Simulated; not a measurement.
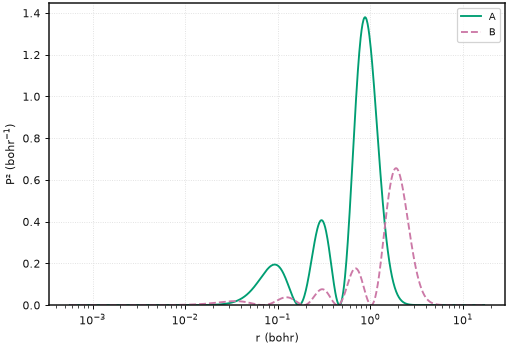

The neutral radium atom; electrons: [Rn] 7s2. Level of theory: non-relativistic Kohn-Sham, r2SCAN, spin-polarised, spherical densities, point nucleus. Computed with the in-house radial solver.

The plot shows the radial probability densities P² of 6p and 5d.

Question: Which curve belongs to which orbital?

Answer: A is 5d; B is 6p. 5d: outer maximum at 0.877 bohr, ⟨r⟩ = 0.985 bohr, 2 nodes, eigenvalue −78.4 eV; 6p: outer maximum at 1.90 bohr, ⟨r⟩ = 2.14 bohr, 4 nodes, eigenvalue −17.8 eV.

Time and hardware: the run behind this needed 0.27 s on one thread of Arm Neoverse V2. The host was shared with other jobs.
